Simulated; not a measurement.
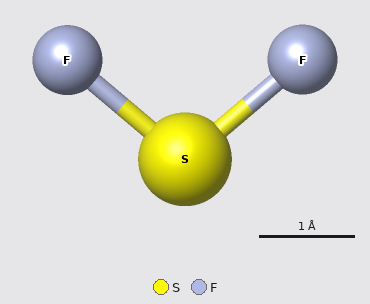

*The structure (ball-and-stick view, seen on its broad side).*

Bond lengths as drawn: F–S 1.62 Å.

SF2: single-point calculation

System: SF2.
Method: wB97M-V/def2-TZVPP, RKS.

The geometry was optimised with r2SCAN/def2-SVP.

Log:
```
Functional definition: wB97M-V
  name "wB97M-V"
  parameter omega = 0.3/bohr
  parameter cx = 0.15
  parameter cx01 = 1.007
  parameter cx10 = 0.259
  parameter css00 = 0.443
  parameter css04 = -1.437
  parameter css10 = -4.535
  parameter css20 = -3.390
  parameter css43 = 4.278
  parameter cos00 = 1.000
  parameter cos10 = 1.358
  parameter cos20 = 2.924
  parameter cos21 = -8.812
  parameter cos60 = -1.390
  parameter cos61 = 9.142
  parameter b = 6.0
  parameter c = 0.01
  gx(w, u) = 1 - cx + cx01*u + cx10*w
  gss(w, u) = css00 + css04*u^4 + css10*w + css20*w^2 + css43*w^4*u^3
  gos(w, u) = cos00 + cos10*w + (cos20 + cos21*u)*w^2 + (cos60 + cos61*u)*w^6
  exchange = spin_sum(e_x_unif_sr(omega)*gx(b97_w, b97_u_x)) + cx*exact_x_sr(omega) + exact_x_lr(omega)
  correlation = spin_sum(e_c_pw_mod_same_spin*gss(b97_w, b97_u_same))
      + integral(e_c_pw_mod_opposite_spin*gos(b97_w_opposite, b97_u_opposite)) + vv10(b, c)
603 factors; their error is unknown
99 factors; integrals over basis functions are off by at most 1.3e-5 eV
mean field evaluation 1: about -16266.9063 eV, gradient 3.5e1 eV
mean field evaluation 2: about -16266.4924 eV, gradient 4.1e1 eV
mean field evaluation 4: about -16268.7416 eV, gradient 5.1e-1 eV
mean field evaluation 8: about -16268.7627 eV, gradient 1.2e-1 eV
mean field evaluation 16: about -16268.7627 eV, gradient 4.6e-5 eV
mean field -16268.76270468 eV, -597.8660020335 hartree, gradient 2.0e-5 eV, S^2 0.000000; 0 other end points of the search recorded, 0 dependent functions left out
reference -16268.76272824 eV, -597.8660028995 hartree; 17, 17 occupied and 87, 87 virtual orbitals, 603 factors
Total energy: -16268.76272824 eV, -597.8660028995 hartree
```

This output came from the following input.

Input:
```yaml
crystal:
  periodic: [false, false, false]
  atoms:
    - {symbol: S, position_ang: [-0.157428, -0.410669, -0.223201]}
    - {symbol: F, position_ang: [-1.175902, 0.842864, -0.057790]}
    - {symbol: F, position_ang: [0.400930, -0.498795, 1.298792]}
basis:
  gaussian:
    orbitals: def2-TZVPP
magnetization:
  spin_polarized: false
hamiltonian:
  xc: {name: wB97M-V}
```

Run as:
```bash
dft run molecule.yaml --threads 1 --pin off --max-ram 3480MiB --events-out events.jsonl --progress --plain --runs-dir runs
```

Results in brief:

```csv
quantity,value
outcome,converged
total energy,−597.866003 hartree
basis functions,104
SCF solution under orbital rotations,stable
hardware,"1 thread of Arm Neoverse V2, 24 GiB of memory available, shared host"
wall time,3.6 s
peak memory,0.18 GiB
```
